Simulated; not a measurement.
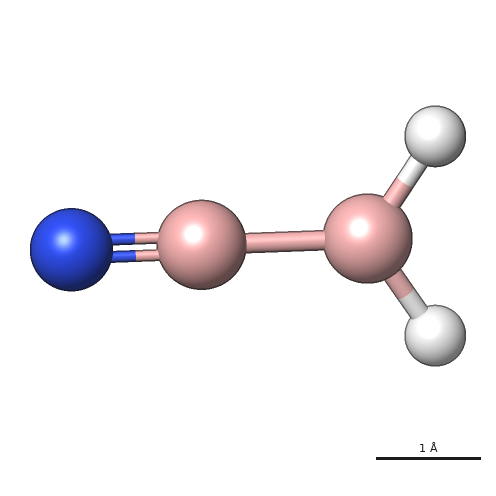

Source: calculation with the program.

Rendered structure (ball-and-stick style). Double and triple bonds are drawn as two and three sticks. Colours: boron pink, nitrogen blue, hydrogen white.

The species has charge −1 and is a spin singlet.

What does the picture show?

It has 5 atoms: 2 boron, 2 hydrogen and 1 nitrogen (B2H2N(-)). Its SMILES string is `BB=[N-]`. Among its groups: B–H bond. This geometry has C2v symmetry. All atoms lie on one plane. Coordination: 1 B trigonal planar; 1 B linear.

The PBE0-D4/def2-TZVPD relaxation behind this (5 atoms in its input) took 8.5 s of wall time on 2 threads of Arm Neoverse V2. The host was shared, and the program was a development build.
